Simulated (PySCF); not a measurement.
# Atomic calculation for Tc⁺

System: Tc⁺, configuration 1s2 2s2 2p6 3s2 3p6 3d10 4s2 4p6 4d4 5s1 5p1, multiplicity 7.
Method: unrestricted M06-2X, aug-cc-pVDZ-PP with ECP28, scalar-relativistic core potential (PySCF).

## Input file
```python
from pyscf import gto, scf, dft, mp, cc
mol = gto.M(atom="Tc 0 0 0", charge=1, spin=6, symmetry="D2h",
            basis="aug-cc-pVDZ-PP",
            ecp="aug-cc-pVDZ-PP")
mf = dft.UKS(mol, xc="M062X")
mf.irrep_nelec = {'Ag': (3, 1), 'B1g': (1, 0), 'B2g': (1, 0), 'B3g': (1, 0), 'B1u': (2, 1), 'B2u': (1, 1), 'B3u': (1, 1)}
mf.kernel()
```

The script is an equivalent of what the driver set up; the driver started from orbitals of its own, so the log can be shorter than this script's would be, and it computed the properties (radii, ⟨L²⟩, response) afterwards. It held the occupations shell by shell, which the script's counts by irreducible representation don't always enforce.

Hardware: 1 CPU thread, shared host.

## Log (extracts)
```
damping factor = 0
level_shift factor = 0
DIIS = <class 'pyscf.scf.diis.CDIIS'>
diis_start_cycle = 1
diis_space = 10
diis_damp = 0
SCF conv_tol = 1e-09
SCF conv_tol_grad = None
number electrons alpha = 10  beta = 4
XC functionals = M062X
    Y. Zhao and D. G. Truhlar.,  Theor. Chem. Acc. 120, 215 (2008)
    Y. Zhao and D. G. Truhlar.,  Theor. Chem. Acc. 120, 215 (2008)
cycle= 1 E= -79.7457853940345  delta_E= -0.0126  |g|= 0.0391  |ddm|= 0.45
cycle= 2 E= -79.796947549437  delta_E= -0.0512  |g|= 0.104  |ddm|= 0.474
cycle= 3 E= -79.7797657272897  delta_E= 0.0172  |g|= 0.0925  |ddm|= 0.136
cycle= 4 E= -79.7658489501774  delta_E= 0.0139  |g|= 0.079  |ddm|= 0.124
cycle= 5 E= -79.7414074839083  delta_E= 0.0244  |g|= 0.0402  |ddm|= 0.311
cycle= 6 E= -79.7385783456869  delta_E= 0.00283  |g|= 0.0302  |ddm|= 0.154
cycle= 7 E= -79.7389001542887  delta_E= -0.000322  |g|= 0.0255  |ddm|= 0.0345
cycle= 8 E= -79.7390097729983  delta_E= -0.00011  |g|= 0.00748  |ddm|= 0.0628
cycle= 9 E= -79.7391033542285  delta_E= -9.36e-05  |g|= 0.0092  |ddm|= 0.016
cycle= 10 E= -79.7390223660586  delta_E= 8.1e-05  |g|= 0.00381  |ddm|= 0.0214
cycle= 11 E= -79.7389897999966  delta_E= 3.26e-05  |g|= 0.00022  |ddm|= 0.0179
cycle= 12 E= -79.7389897130962  delta_E= 8.69e-08  |g|= 4e-05  |ddm|= 0.00115
cycle= 13 E= -79.7389897102514  delta_E= 2.84e-09  |g|= 3e-06  |ddm|= 0.000162
cycle= 14 E= -79.7389897102436  delta_E= 7.76e-12  |g|= 1.12e-06  |ddm|= 9.1e-06
converged SCF energy = -79.7389897102436  <S^2> = 12.000371  2S+1 = 7.0001059
```

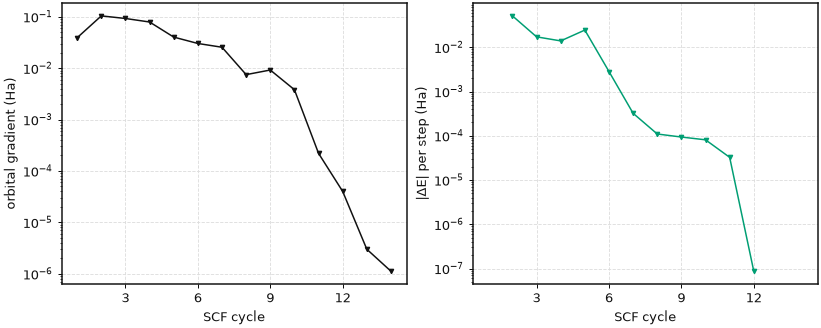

*Convergence: orbital gradient and change of the energy from step to step (the smallest changes aren't drawn) against the SCF cycle.*

The residual comes down, with one marked jump up, by a factor of about 3, at step 2. It goes from 0.039 to 1.1×10⁻⁶ in 14 steps.

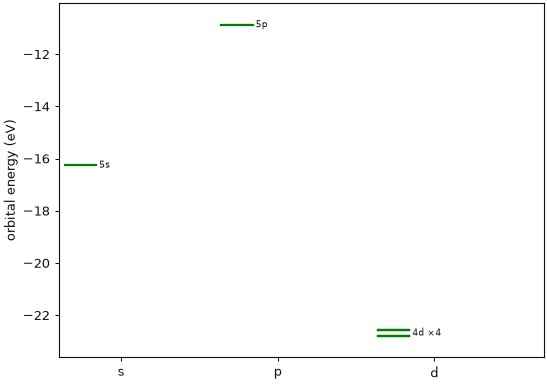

*Orbital energies of the mean field, from the top down to −22.8 eV, by angular momentum, α spin at the left of each column and β at the right; ×n counts the orbitals under one label. Empty levels that the record names by l alone aren't drawn.*

The highest filled orbital is 5p α at −10.9 eV, the lowest empty one d α at −15.3 eV.

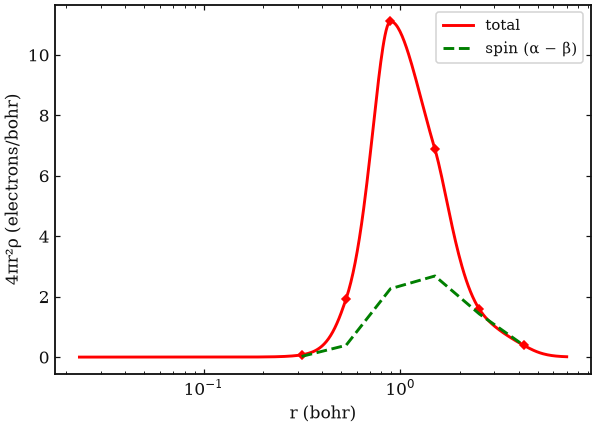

*Spherically averaged radial density 4πr²ρ of the mean field (valence electrons alone, under a core potential) and its spin part; markers are the stored points, which are sparse, and the line is a monotone interpolation between them.*

The largest stored value is 11.1 electrons/bohr at r = 0.89 bohr. Root-mean-square radii of the shells: 4s 1.13, 4p 1.26, 4d 1.72, 5s 3.07, 5p 3.62 bohr.

## Key numbers

| quantity | value |
| --- | --- |
| outcome | converged |
| total energy (valence electrons, under a core potential) | −79.738990 hartree |
| ⟨S²⟩ | 12.000 |
| ⟨L²⟩ | 8.02 |
| SCF iterations | 14 |
| CPU time | 3.4 s (integrals apart) |

## Remarks

The driver held the occupations shell by shell, and empty d levels lie below the filled 5p. This is not the ground configuration of the species. ⟨L²⟩ departs from that of the intended term, so the determinant mixes terms.
